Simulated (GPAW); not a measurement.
# RhCl3 monolayer: simulated STM images

Wanted: filled- and empty-state images of RhCl3 monolayer, with its work function.

Calculated with GPAW 26.7.0; GPAW, PAW setups; layer in a repeated cell with vacuum, relaxation of atoms and in-plane cell, in the first sound run; inputs show where later runs differ.

**1. Starting point**

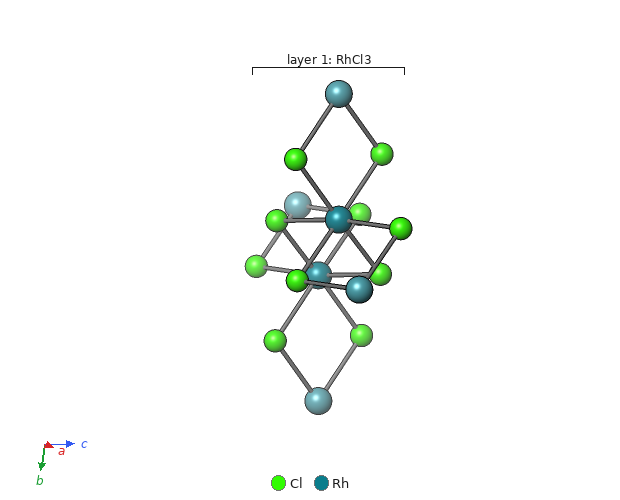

The cell as given, from the side, with the c axis across the page (chlorine green, rhodium blue). Some periodic images of atoms are drawn too.

The cell holds 8 atoms: 6 Cl and 2 Rh. Cell: a = 6.052 Å, b = 6.052 Å, c = 18.759 Å, α = 90.0°, β = 90.0°, γ = 120.0°. Vacuum lies along c.

**2. Relaxation**

Forces are removed first; all later runs use this geometry.

Contents of run.py:

```python
import json
import numpy as np
from ase import Atoms
from ase.filters import FrechetCellFilter
from ase.optimize import BFGS
from gpaw import GPAW, PW

slab = Atoms(
    ['Cl', 'Cl', 'Cl', 'Rh', 'Rh', 'Cl', 'Cl', 'Cl'],
    positions=[
        [3.87296, 0.00000, 8.00000],
        [-1.93648, 3.35408, 8.00000],
        [1.08927, 1.88667, 8.00000],
        [-0.00000, 3.49384, 9.37974],
        [3.02575, 1.74692, 9.37974],
        [2.17854, 0.00000, 10.75948],
        [-1.08927, 1.88667, 10.75948],
        [1.93648, 3.35408, 10.75948]],
    cell=[[6.0515, 0.0, 0.0], [-3.02575, 5.24075, 0.0], [0.0, 0.0, 18.7595]],
    pbc=[True, True, True])

slab.calc = GPAW(mode=PW(600), xc='PBE', kpts={'size': (6, 6, 1), 'gamma': True},
                 occupations={'name': 'fermi-dirac', 'width': 0.05}, nbands='160%',
                 convergence={'density': 1e-05}, maxiter=200,
                 symmetry={'tolerance': 1e-3}, txt='slab.txt')
result = {}
# The in-plane cell is free; stress needs a cell that repeats along all three vectors
path = []
opt = BFGS(FrechetCellFilter(slab, mask=[1, 1, 0, 0, 0, 1]), maxstep=0.2)
opt.attach(lambda: path.append((slab.get_potential_energy(), slab.positions.tolist(), slab.get_forces().tolist())))
result['relaxed'] = bool(opt.run(fmax=0.02, steps=45))
result['path'] = path
result['cell'] = slab.cell.tolist()
print('in-plane lattice', slab.cell.cellpar().round(4)[[0, 1, 5]])
energy = slab.get_potential_energy()
fermi = slab.calc.get_fermi_level()
v = slab.calc.get_electrostatic_potential().mean((0, 1)) - fermi
n = slab.calc.get_pseudo_density().mean((0, 1))
L = slab.cell[2, 2]
z = np.arange(len(v)) * L / len(v)
low, high = slab.positions[:, 2].min(), slab.positions[:, 2].max()
below, above = np.interp([low - 5.8, high + 5.8], z, v)
slopes = [np.interp(x, z, np.gradient(v, z)) for x in (low - 5.8, high + 5.8)]
eps = np.array([[slab.calc.get_eigenvalues(k, s) for k in range(len(slab.calc.get_ibz_k_points()))]
                for s in range(slab.calc.get_number_of_spins())]) - fermi
top, bottom = eps[eps < 0].max(), eps[eps > 0].min()
dipole = slab.get_dipole_moment()[2]
print(f'energy {energy:.4f} eV, Fermi level {fermi:.4f} eV, dipole {dipole:.5f} e A')
print(f'potential 5.8 A off the faces, from the Fermi level: lower {below:.4f} eV, upper {above:.4f} eV')
print(f'slope of the potential there: lower {slopes[0]:.5f}, upper {slopes[1]:.5f} eV/A')
print(f'nearest levels on the mesh: {top:.4f} and {bottom:.4f} eV')
print('magnetic moment', round(slab.get_magnetic_moment(), 3))
result.update(energy=energy, fermi=fermi, dipole=dipole, below=below, above=above, slopes=slopes, edges=[top, bottom],
              z=z.tolist(), v=v.tolist(), n=n.tolist(), positions=slab.positions.tolist(),
              forces=slab.get_forces(apply_constraint=False).tolist(), moments=slab.get_magnetic_moments().tolist())
json.dump(result, open('result.json', 'w'))
```

On the command line:

```bash
OMP_NUM_THREADS=1 OPENBLAS_NUM_THREADS=1 python run.py
```

The log of the run:

```text
Step          Energy          fmax
BFGS:    0      -30.398848        0.321656
BFGS:    1      -30.407285        0.289039
BFGS:    2      -30.443543        0.175990
BFGS:    3      -30.446805        0.162339
BFGS:    4      -30.464337        0.030924
BFGS:    5      -30.464380        0.031753
BFGS:    6      -30.464680        0.030737
BFGS:    7      -30.465037        0.026081
BFGS:    8      -30.465850        0.008636
in-plane lattice [  6.0825   6.0825 120.    ]
energy -30.4658 eV, Fermi level -2.9760 eV, dipole -0.00048 e A
potential 5.8 A off the faces, from the Fermi level: lower 5.7964 eV, upper 5.7972 eV
slope of the potential there: lower -0.00018, upper -0.00017 eV/A
nearest levels on the mesh: -0.7842 and 0.8374 eV
magnetic moment 0.0
```

Wall time 27 min (1 thread of Intel Xeon Platinum 8259CL at 2.50GHz (Skylake/Cascade Lake), shared host); peak memory 0.85 GiB.

This run has no spin polarisation, although Rh can carry a moment.

This step gave:

* dipole along the normal: -4.85e-4 e·Å
* levels nearest the Fermi level on the mesh: -0.7842, 0.8374 eV from the Fermi level

The electrostatic potential energy of an electron (without an applied field's), less the Fermi level, planar mean by z:

```
z (Å)  electrostatic potential energy of an electron (without an applied field's), less the Fermi level, planar mean (eV)
    0                                                                                                                5.80
    2                                                                                                                5.80
    4                                                                                                                5.80
    6                                                                                                                5.75
    8                                                                                                               -13.8
   10                                                                                                               -3.38
   12                                                                                                                5.28
   14                                                                                                                5.80
   16                                                                                                                5.80
   18                                                                                                                5.80
```

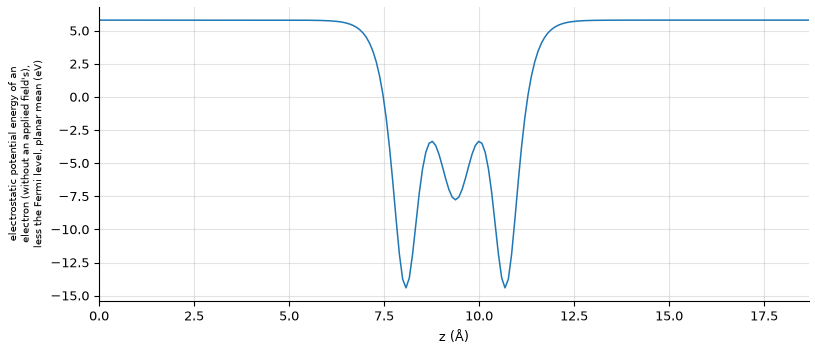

Electrostatic potential energy of an electron (without an applied field's), less the Fermi level, planar mean, plotted against z.

The pseudo valence density, planar mean by z:

```
z (Å)  pseudo valence density, planar mean (e/Å³)
    5                                      9.5e-5
    6                                     0.00256
    7                                      0.0770
    8                                       0.422
    9                                       0.618
   10                                       0.462
   11                                       0.423
   12                                      0.0332
   13                                     0.00113
   14                                      4.5e-5
```

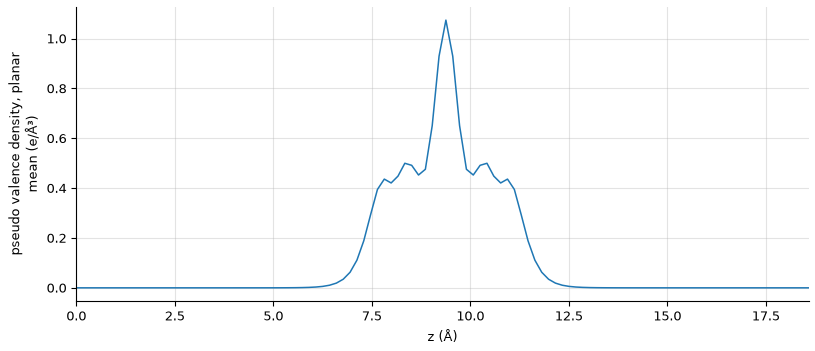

Pseudo valence density, planar mean against z.

The relaxation lowered the energy of the cell by 0.0670 eV (energies extrapolated to zero smearing; the optimiser's log prints free energies). The largest force left on a free atom is 0.0086 eV/Å.

**3. The slab's potential**

With the geometry fixed, the planar mean of the potential gives the vacuum level on each side.

This step: GPAW, PAW setups; slab in vacuum (GPAW 26.7.0).

The cell differs from the one that the last finished run ended in (c 18.759 → 18.634 Å).

Contents of run.py:

```python
import json
import numpy as np
from ase import Atoms
from ase.dft.stm import STM
from gpaw import GPAW, PW

slab = Atoms(
    ['Cl', 'Cl', 'Cl', 'Rh', 'Rh', 'Cl', 'Cl', 'Cl'],
    positions=[
        [3.93010, 0.00000, 8.00000],
        [-1.96505, 3.40356, 8.00000],
        [1.07619, 1.86401, 8.00000],
        [0.00000, 3.51172, 9.31714],
        [3.04124, 1.75586, 9.31714],
        [2.15238, 0.00000, 10.63428],
        [-1.07619, 1.86401, 10.63428],
        [1.96505, 3.40356, 10.63428]],
    cell=[[6.08247, 0.0, 0.0], [-3.04124, 5.26757, 0.0], [0.0, 0.0, 18.6343]],
    pbc=[True, True, False])

slab.calc = GPAW(mode=PW(400), xc='PBE', kpts={'size': (6, 6, 1), 'gamma': True},
                 occupations={'name': 'fermi-dirac', 'width': 0.05}, nbands='160%',
                 convergence={'density': 1e-05}, maxiter=200,
                 poissonsolver={'dipolelayer': 'xy'},
                 symmetry={'tolerance': 1e-3}, txt='slab.txt')
result = {}
energy = slab.get_potential_energy()
fermi = slab.calc.get_fermi_level()
v = slab.calc.get_electrostatic_potential().mean((0, 1)) - fermi
n = slab.calc.get_pseudo_density().mean((0, 1))
L = slab.cell[2, 2]
z = np.arange(len(v)) * L / len(v)
low, high = slab.positions[:, 2].min(), slab.positions[:, 2].max()
below, above = np.interp([low - 5.8, high + 5.8], z, v)
slopes = [np.interp(x, z, np.gradient(v, z)) for x in (low - 5.8, high + 5.8)]
eps = np.array([[slab.calc.get_eigenvalues(k, s) for k in range(len(slab.calc.get_ibz_k_points()))]
                for s in range(slab.calc.get_number_of_spins())]) - fermi
top, bottom = eps[eps < 0].max(), eps[eps > 0].min()
dipole = slab.get_dipole_moment()[2]
print(f'energy {energy:.4f} eV, Fermi level {fermi:.4f} eV, dipole {dipole:.5f} e A')
print(f'potential 5.8 A off the faces, from the Fermi level: lower {below:.4f} eV, upper {above:.4f} eV')
print(f'slope of the potential there: lower {slopes[0]:.5f}, upper {slopes[1]:.5f} eV/A')
print(f'nearest levels on the mesh: {top:.4f} and {bottom:.4f} eV')
print('magnetic moment', round(slab.get_magnetic_moment(), 3))
result.update(energy=energy, fermi=fermi, dipole=dipole, below=below, above=above, slopes=slopes, edges=[top, bottom],
              z=z.tolist(), v=v.tolist(), n=n.tolist(), positions=slab.positions.tolist(),
              forces=slab.get_forces(apply_constraint=False).tolist(), moments=slab.get_magnetic_moments().tolist())

# Images need the states of the whole zone, up to time reversal
slab.calc = slab.calc.fixed_density(symmetry={'point_group': False}, txt='states.txt', nbands='250%',
                                    convergence={'bands': 'CBM+1.3'})
stm = STM(slab)
result['stm'] = []
for bias in [-1.0, 1.0]:
    height = high + 3.0
    current = stm.get_averaged_current(bias, height)
    x, y, h = stm.scan(bias, current)
    i, f = divmod(height / L * stm.ldos.shape[2], 1)
    I = abs((1 - f) * stm.ldos[:, :, int(i)] + f * stm.ldos[:, :, int(i) + 1])
    print(f'bias {bias} V: mean current at 3.0 A {current:.4e}, corrugation {np.ptp(h):.4f} A')
    result['stm'].append(dict(bias=bias, current=current, h=(h - high).tolist(), I=I.tolist()))
json.dump(result, open('result.json', 'w'))
```

The log of the run:

```text
energy -30.2099 eV, Fermi level -2.9568 eV, dipole -0.00052 e A
potential 5.8 A off the faces, from the Fermi level: lower 5.7955 eV, upper 5.7987 eV
slope of the potential there: lower -0.00001, upper 0.00001 eV/A
nearest levels on the mesh: -0.7847 and 0.8377 eV
magnetic moment 0.0
bias -1.0 V: mean current at 3.0 A 7.0376e-06, corrugation 0.5425 A
bias 1.0 V: mean current at 3.0 A 2.7871e-05, corrugation 0.4351 A
```

Wall time 8.4 min (1 thread); peak memory 0.83 GiB.

This step gave:

| Property | Result |
| --- | --- |
| dipole along the normal | -5.19e-4 e·Å |
| levels nearest the Fermi level on the mesh | -0.7847, 0.8377 eV from the Fermi level |
| upper work function | 5.799 eV |
| lower work function | 5.795 eV |
| corrugation -1 | 0.5425 Å |
| corrugation 1 | 0.4351 Å |
| upper ionisation energy | 6.583 eV |

Electrostatic potential energy of an electron (without an applied field's), less the Fermi level, planar mean against z:

```
z (Å)  electrostatic potential energy of an electron (without an applied field's), less the Fermi level, planar mean (eV)
    0                                                                                                                5.80
    2                                                                                                                5.80
    4                                                                                                                5.80
    6                                                                                                                5.74
    8                                                                                                               -14.2
   10                                                                                                               -3.54
   12                                                                                                                5.38
   14                                                                                                                5.80
   16                                                                                                                5.80
   18                                                                                                                5.80
```

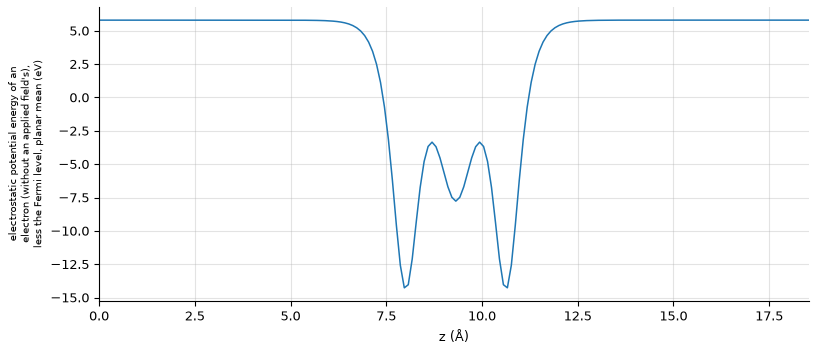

Electrostatic potential energy of an electron (without an applied field's), less the Fermi level, planar mean, plotted against z.

Pseudo valence density, planar mean against z:

```
z (Å)  pseudo valence density, planar mean (e/Å³)
    4                                      5.9e-6
    5                                      1.2e-4
    6                                     0.00304
    7                                      0.0943
    8                                       0.435
    9                                       0.710
   10                                       0.459
   11                                       0.411
   12                                      0.0268
   13                                      9.4e-4
   14                                      3.6e-5
```

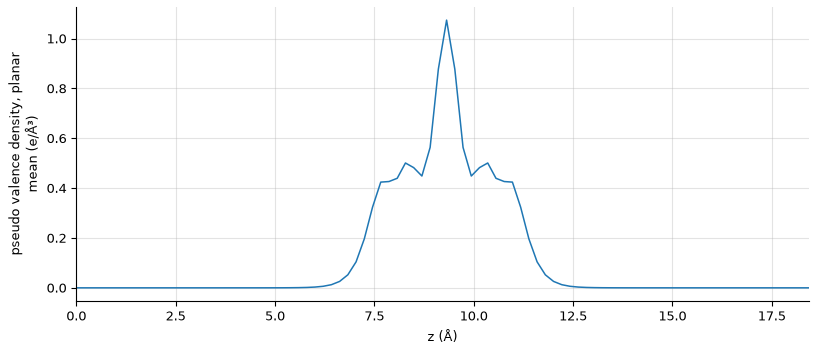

Pseudo valence density, planar mean against z.

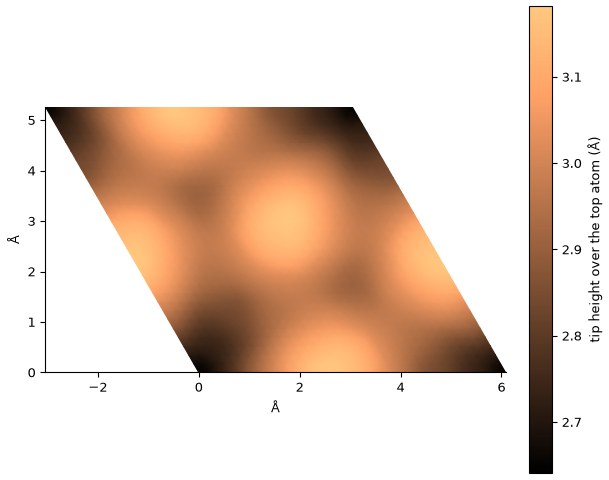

Tip height over the top atom over a1 and a2. Sample bias -1 V, constant current at the mean current 3.0 Å over the top atom. The cell is repeated, with its origin at the lower left corner.

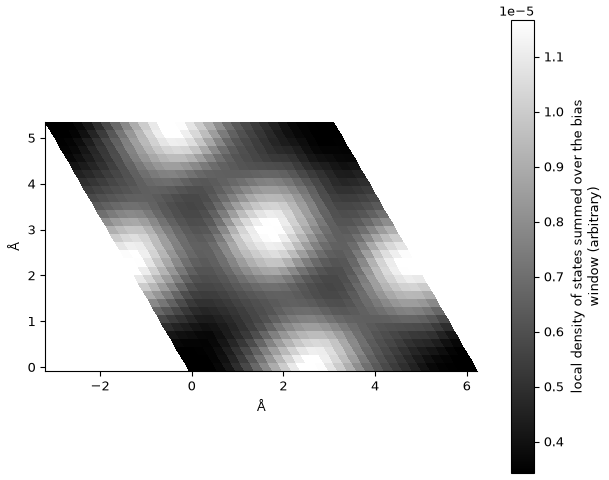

Local density of states summed over the bias window over a1 and a2. Sample bias -1 V, constant height 3.0 Å over the top atom. The cell is repeated, with its origin at the lower left corner.

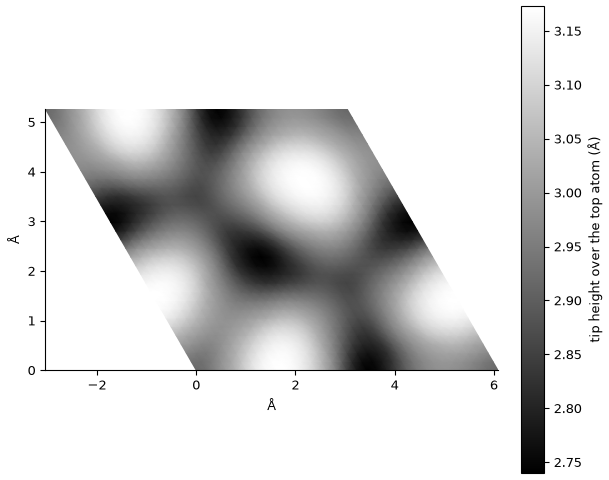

Tip height over the top atom over a1 and a2. Sample bias 1 V, constant current at the mean current 3.0 Å over the top atom. The cell is repeated, with its origin at the lower left corner.

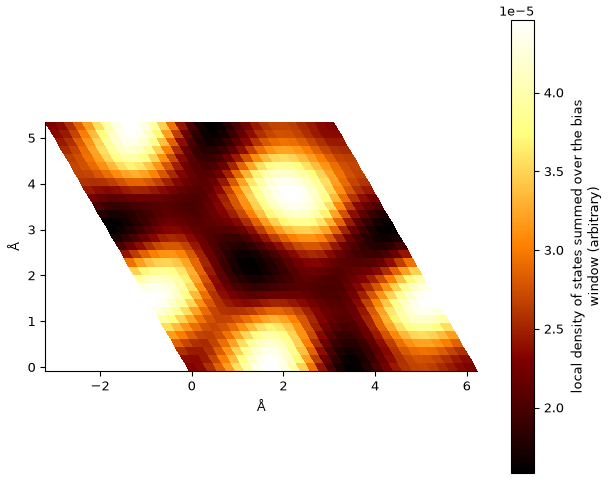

Local density of states summed over the bias window over a1 and a2. Sample bias 1 V, constant height 3.0 Å over the top atom. The cell is repeated, with its origin at the lower left corner.

The layer is gapped, so the Fermi level lies somewhere inside the gap, set by smearing and numerics, and these work functions are no property of the material; the band edges below the vacuum level are. The potential is flat to 1.4e-5 eV/Å where it is read, so the vacuum is wide enough.

**4. A changed run**

One more run, with changed settings.

Changes to run.py since step 3:

```diff
@@ -3,3 +3,2 @@
 from ase import Atoms
-from ase.dft.stm import STM
 from gpaw import GPAW, PW
@@ -21,4 +20,4 @@
 slab.calc = GPAW(mode=PW(400), xc='PBE', kpts={'size': (6, 6, 1), 'gamma': True},
-                 occupations={'name': 'fermi-dirac', 'width': 0.05}, nbands='160%',
-                 convergence={'density': 1e-05}, maxiter=200,
+                 occupations={'name': 'fermi-dirac', 'width': 0.05}, nbands='100%',
+                 convergence={'density': 1e-05}, maxiter=75,
                  poissonsolver={'dipolelayer': 'xy'},
@@ -47,16 +46,2 @@
               forces=slab.get_forces(apply_constraint=False).tolist(), moments=slab.get_magnetic_moments().tolist())
-
-# Images need the states of the whole zone, up to time reversal
-slab.calc = slab.calc.fixed_density(symmetry={'point_group': False}, txt='states.txt', nbands='250%',
-                                    convergence={'bands': 'CBM+1.3'})
-stm = STM(slab)
-result['stm'] = []
-for bias in [-1.0, 1.0]:
-    height = high + 3.0
-    current = stm.get_averaged_current(bias, height)
-    x, y, h = stm.scan(bias, current)
-    i, f = divmod(height / L * stm.ldos.shape[2], 1)
-    I = abs((1 - f) * stm.ldos[:, :, int(i)] + f * stm.ldos[:, :, int(i) + 1])
-    print(f'bias {bias} V: mean current at 3.0 A {current:.4e}, corrugation {np.ptp(h):.4f} A')
-    result['stm'].append(dict(bias=bias, current=current, h=(h - high).tolist(), I=I.tolist()))
 json.dump(result, open('result.json', 'w'))
```

The log of the run:

```text
ValueError: zero-size array to reduction operation minimum which has no identity
```

It took 1.9 min on 1 thread; peak memory 0.33 GiB.

The run ended with an error.

The program's message: “ValueError: zero-size array to reduction operation minimum which has no identity”

The change that led to it: nbands = "100 % of the filled bands".

**5. Outcome**

```json
{
  "work function, both faces (Fermi level placed in the gap by the smearing)": "5.80 eV",
  "ionisation energy from the upper face (highest filled level on the mesh)": "6.58 eV",
  "electron affinity from the upper face (lowest empty Kohn-Sham level on the mesh)": "4.96 eV",
  "dipole along the normal": "-5.2e-4 e Å",
  "corrugation at -1 V": "0.543 Å",
  "corrugation at 1 V": "0.435 Å"
}
```

In words: The corrugation at constant current is largest at -1 V, where the tip height varies by 0.54 Å over the cell. Negative sample bias images filled states, positive bias empty ones. The levels nearest the Fermi level on the mesh lie 1.62 eV apart, so the slab is gapped there: the smearing puts the Fermi level inside the gap, and from either face the ionisation energy is the work function plus 0.78 eV. Both are Kohn-Sham levels on the mesh, and semilocal gaps are too small, so the affinity tends to come out too large and the ionisation energy too small. The images are of Tersoff-Hamann type: an s-wave tip, no tip-sample forces, heights closer than in a microscope. Biases count from a Fermi level whose place in the gap is arbitrary, so only their reach past the band edges has a meaning. The small printed dipole stands for a step of 2.9 meV from the lower to the upper face, and the probes find 3.2 meV; values this small are near the numerical noise of both. The layer's cell and atoms come from the relaxation; spin-orbit coupling and temperature are left out.

[Logs are printed without paths, hosts, clocks, repeated set-up lines and the standing remarks that a program may print on its own settings, such as how far it seeks lower states.]

[Hosts, paths, dates, database ids (printed as entryN), source tags and the programs' standing remarks are cut or masked in the printed files.]
